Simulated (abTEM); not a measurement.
# Electron beams through WO₃ along [001]

WO₃, cubic, space group Pm3̄m (No. 221); a = 3.830 Å. A parallel beam of 300 keV electrons enters along [001]; the intensities behind ever thicker crystals come from a multislice simulation (abTEM), averaged over 3 snapshots of vibrating atoms. Each diffracted beam stands for itself alone; its equivalents by symmetry are as strong.

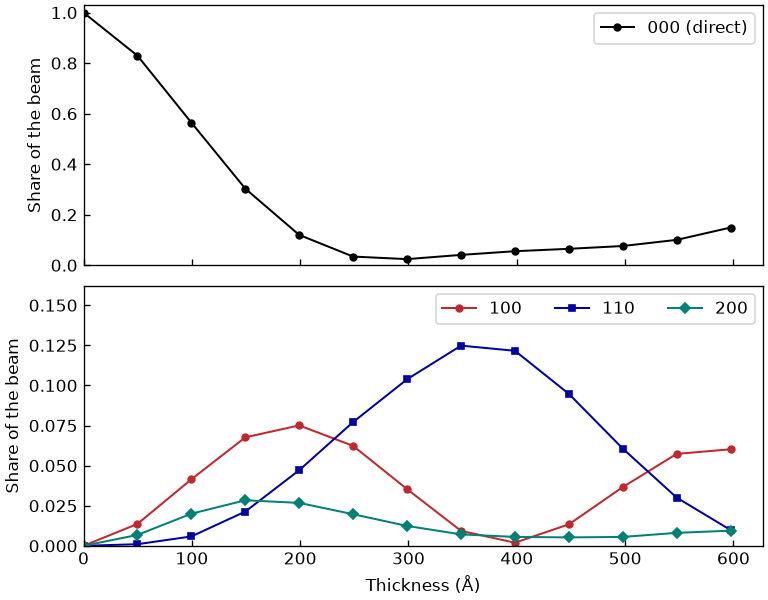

The direct beam falls to 2 % near 299 Å and is back at 15 % near 597 Å. Electrons scatter so strongly that those in the diffracted beams are scattered back again; in thick crystals intensity swings to and fro between the beams. The strongest diffracted beam, 110, reaches 12.5 % at 348 Å. The run says nothing on whether this crystal structure is the stable one.

Cost of the run (abTEM, diffraction pattern, WO3): 28 s of wall time on 1 thread of Arm Neoverse V1, shared host.
